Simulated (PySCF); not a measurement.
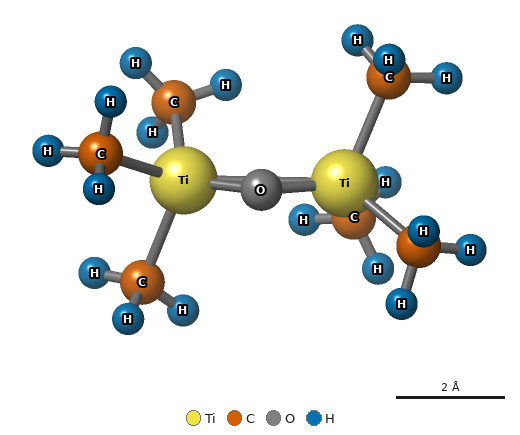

C$_{6}$H$_{18}$OTi$_{2}$, before the relaxation. A ball-and-stick model, seen face on.

The start comes from GFN2-xTB. Its atoms were then displaced at random by about 0.03 Å.

The calculation used PBE0-D3(BJ)/def2-SVP geometry optimisation, gas phase (PySCF).

```xyz
27

Ti   -0.1196    1.3078   -0.7106
C    -2.0827    1.3736   -1.6404
C     0.2339    3.3982   -0.5382
C     1.3145    0.6611   -2.1227
O    -0.1711    0.6122    0.8130
Ti    0.0868   -1.0429    1.1527
C    -0.9549   -1.6308    2.8526
C     2.1300   -1.5015    1.6200
C    -0.5270   -2.3695   -0.2853
H    -2.5382    0.3832   -1.6349
H    -2.7880    2.0426   -1.0712
H    -1.9830    1.7563   -2.6520
H     1.2201    3.5700   -0.1271
H     0.2065    3.9315   -1.4613
H    -0.4230    3.8787    0.1650
H     0.7228    0.4234   -3.0387
H     1.9840    1.4469   -2.3544
H     1.7243   -0.2227   -1.7430
H    -2.0632   -1.4342    2.7445
H    -0.9493   -2.6826    3.0582
H    -0.6817   -1.0883    3.7178
H     2.2049   -2.6413    1.8850
H     2.4527   -0.8880    2.4291
H     2.7656   -1.3178    0.7871
H    -1.4417   -2.8832   -0.0796
H     0.1770   -3.1621   -0.4646
H    -0.6521   -1.9662   -1.2808
```

### What does the optimiser find from here?

The energy falls by 1.375 eV in 11 geometry steps. The largest move after the best rigid fit is that of H10, 0.31 Å. By element the largest moves are H 0.31 Å, O 0.23 Å, Ti 0.22 Å, C 0.18 Å. Near-neighbour distances that change, for instance: Ti1–Ti6 3.007 → 3.380 Å, Ti1–C2 2.173 → 2.058 Å, Ti1–O5 1.676 → 1.786 Å, Ti6–C8 2.146 → 2.059 Å. Bond angles that change, for instance: Ti1–O5–Ti6 125.3° → 142.3°, C4–Ti1–O5 120.1° → 110.3°, O5–Ti1–Ti6 27.6° → 18.9°.

History of the run:

```
step  E − E(0), eV
   0        0.0000
   1       -1.2292
   2       -1.3075
   3       -1.3430
   4       -1.3530
   5       -1.3636
   6       -1.3672
   7       -1.3704
   8       -1.3725
   9       -1.3738
  10       -1.3744
  11       -1.3748
```

Final geometry:

```xyz
27

Ti   -0.1555    1.4710   -0.8493
C    -2.0067    1.3724   -1.7436
C     0.2241    3.4471   -0.4189
C     1.2572    0.7918   -2.1855
O    -0.1445    0.4686    0.6289
Ti    0.0674   -1.2119    1.1942
C    -0.9735   -1.5599    2.9339
C     2.0564   -1.5844    1.5722
C    -0.5745   -2.5424   -0.2412
H    -2.3302    0.3238   -1.8566
H    -2.7427    1.9102   -1.1214
H    -1.9607    1.8458   -2.7399
H     1.2346    3.5582    0.0103
H     0.1619    4.0296   -1.3553
H    -0.5170    3.8351    0.2998
H     0.7659    0.5805   -3.1518
H     2.0001    1.5963   -2.3339
H     1.7810   -0.1157   -1.8442
H    -2.0392   -1.3022    2.8132
H    -0.8839   -2.6309    3.1886
H    -0.5476   -0.9571    3.7539
H     2.1756   -2.6251    1.9214
H     2.4277   -0.8965    2.3508
H     2.6529   -1.4411    0.6548
H    -1.5535   -2.9438    0.0763
H     0.1506   -3.3737   -0.2949
H    -0.6785   -2.0915   -1.2413
```

After the run, drawn alike:

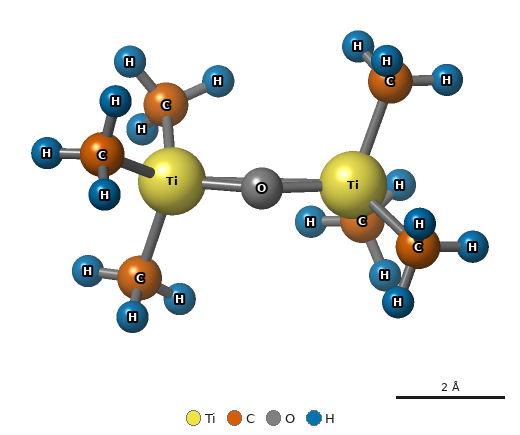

The PBE0-D3(BJ)/def2-SVP geometry optimisation behind this (27 atoms in its input) needed 7.6 min (wall time) on 2 threads of Intel Xeon Platinum 8259CL, with a peak memory of 1.7 GiB. The host was shared with other jobs.
